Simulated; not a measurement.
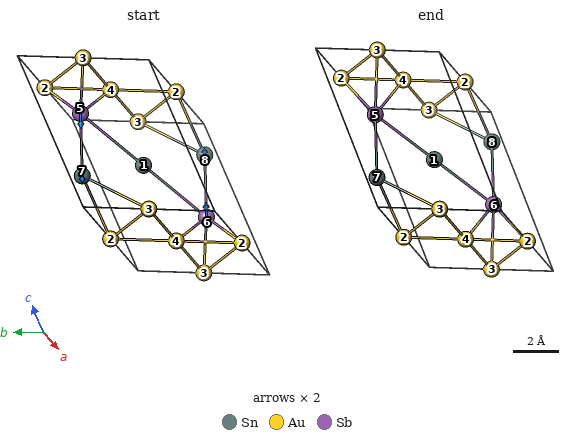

The structure of a crystal of Sn$_{3}$Sb$_{2}$Au$_{3}$ (a generated structure, set up in R-3m) before (left) and after (right) a relaxation, at one scale. The blue arrows give the displacements (the part carried along by the change of the cell is left out), magnified 2 times.

The picture is a ball-and-stick view of the cell of the calculation, seen from a free direction.

The start is a swapped structure.

These are results of DFT, PAW plane waves, r2SCAN, not measurements.

Input
```yaml
crystal:
  lattice:
    - [5.926374, 0.0, 0.0]
    - [-2.963187, 5.132395, 0.0]
    - [-2.963187, 1.710798, 6.85896]
  atoms:
    - { symbol: Sn, position: [0.5, 0.5, 0.5] }
    - { symbol: Au, position: [0.5, 0.0, 0.0] }
    - { symbol: Au, position: [0.0, 0.5, 0.0] }
    - { symbol: Au, position: [0.5, 0.5, 0.0] }
    - { symbol: Sb, position: [0.2423, 0.7577, 0.7269] }
    - { symbol: Sb, position: [0.7577, 0.2423, 0.2731] }
    - { symbol: Sn, position: [0.0807, 0.9193, 0.2421] }
    - { symbol: Sn, position: [0.9193, 0.0807, 0.7579] }
  symmetry: { tolerance: 0.0003 }
kpoints:
  mp_grid: { grid: [5, 5, 5], shift: [0, 0, 0] }
magnetization:
  spin_polarized: false
scf:
  occupations: { method: gaussian, width: 0.0882 }
  lower_state_search: "off"
hamiltonian:
  pseudopotentials: { kind: paw }
  xc: r2scan
basis:
  ecutwfc: 500
  fft_grid_basis: typed
relax:
  max_steps: 40
  cell: { p_target: 0.0 }
output:
  forces: true
  stress: true
  eigenvalues: true
  bader: true
  populations: true
  elf: true
  write_potential: true
  volumetric_format: npy
  dos:
    e_range: [-12, 8]
    de: 0.05
    projected: { site_lists: { Au: [Au], Sb: [Sb], Sn: [Sn] } }
checkpoint:
  read: saved_state
```

Launched with:
```bash
dft run input.yaml --threads 2 --pin off --max-ram 2560MiB --backend cpu --events-out ev --progress --plain --runs-dir out
```

Question: Summarise the run.

Answer: The largest moves relative to the cell, 0.41 Å, are those of Sb5 and Sb6. Sb5 goes along [−1 1 −3]. Largest moves by element: Sb 0.41 Å, Sn 0.19 Å. Au stays in place. The drawn cell changes as follows: a = b 5.926 → 5.579 Å (−5.9 %), c 7.665 → 8.028 Å (+4.7 %), α 67.3° → 69.7°, β 112.7° → 110.3°; the volume changes by −5.0 %. Near-neighbour distances that change, for instance: Au2–Sb5 2.537 → 2.906 Å, Sn1–Sb5 3.759 → 3.458 Å, Au2–Sn7 3.397 → 3.209 Å, Au2–Au3 2.963 → 2.789 Å. The space group stays R-3m (No. 166). After 6 accepted moves (8 points after the start) the energy has fallen by 197 meV per atom. The largest force component goes from 4 to 0.0015 eV/Å. Pressure: 4.89 GPa at the start and −0.01 GPa at the end. The line search rejected the trial step at point 4 of the run, counted from 0. The SCF was repeated once at an unchanged geometry on a basis and grid sized afresh for the cell, which shifted the energy by less than 0.05 meV per atom at most.

Run time: the run behind this (8 atoms in its input) took 4.2 min of wall time on 2 threads (processor not recorded). The program was a development build.
